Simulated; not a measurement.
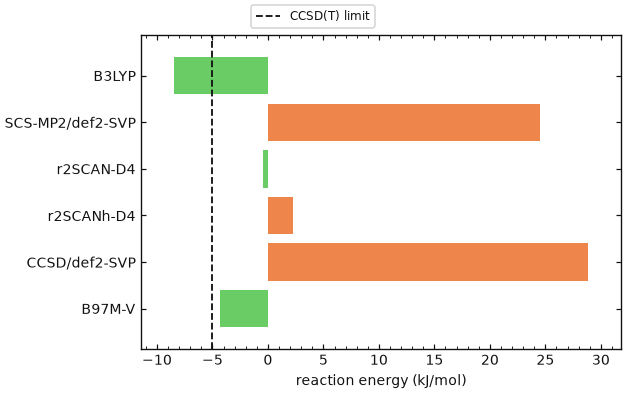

Electronic reaction energy of C₂H₈SeSi (C[SiH2][Se]C) + CH₃F₃GeO (FC(F)(F)[O][GeH3]) → C₂H₃F₃Se (C[Se]C(F)(F)F) + CH₈GeOSi (C[SiH2][O][GeH3]) (SMILES in brackets) at several levels (functionals in def2-TZVPP unless a basis is named), isolated molecules at PBE0-D4 triple-zeta geometries, minima by their frequencies, no zero-point or thermal terms. The line is frozen-core CCSD(T) at the basis limit (MP2 extrapolated from triple and quadruple zeta, plus CCSD(T) less MP2 in a smaller set). No dispersion term is added to B3LYP. The distance of SCS-MP2/def2-SVP and CCSD/def2-SVP to the limit includes basis error.

**What range do the values span, the line included?**

From −8.5 kJ/mol (B3LYP) to 28.8 kJ/mol (CCSD/def2-SVP).

**What do zero-point energy and temperature add?**

Zero-point change −2.6 kJ/mol; at 298.15 K and 1 bar the CCSD(T) limit plus thermal terms gives an enthalpy of reaction of −6.7 and a free energy of −10.5 kJ/mol (harmonic PBE0-D4 modes, ideal gas).

Known limits of this run: no scalar relativity up to krypton; outer-core shells are correlated without core-valence functions, which makes the correlated values less sure; one conformer of each flexible molecule.
